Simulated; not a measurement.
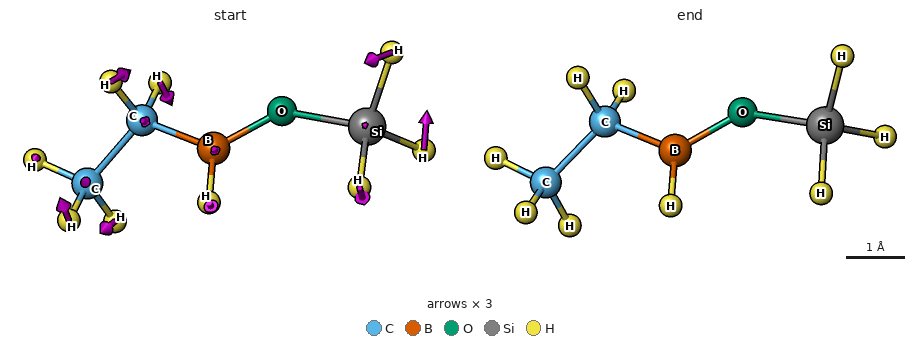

The structure of C₂H₉BOSi before (left) and after (right) a relaxation, at one scale. The purple arrows give the displacements, magnified 3 times.

The picture is a ball-and-stick view, seen from a free direction.

The start comes from PBE-D4/def2-SVP.

All numbers below come from RKS PBE0-D4/def2-TZVP. Settings: force threshold 0.005 eV/Å; at most 150 steps.

Q: Describe what moved and what it gained.

A: The atom that moves furthest after the best rigid fit is an H atom (0.26 Å). By element the largest moves are H 0.26 Å, C 0.08 Å, B 0.07 Å, Si 0.04 Å, O 0.02 Å. Near-neighbour distances that change, for instance: O–Si 1.697 → 1.652 Å, B–H 1.231 → 1.209 Å, H–Si 1.505 → 1.486 Å, C–H 1.120 → 1.102 Å. The energy falls by 0.074 eV in 17 accepted moves (18 points after the start). Largest force component: 0.83 eV/Å at the start, 0.004 eV/Å at the end. The line search rejected the trial step at point 3 of the run, counted from 0.

The PBE0-D4/def2-TZVP relaxation behind this (14 atoms in its input) took 74 s on 4 threads (processor not recorded). The program was a development build.
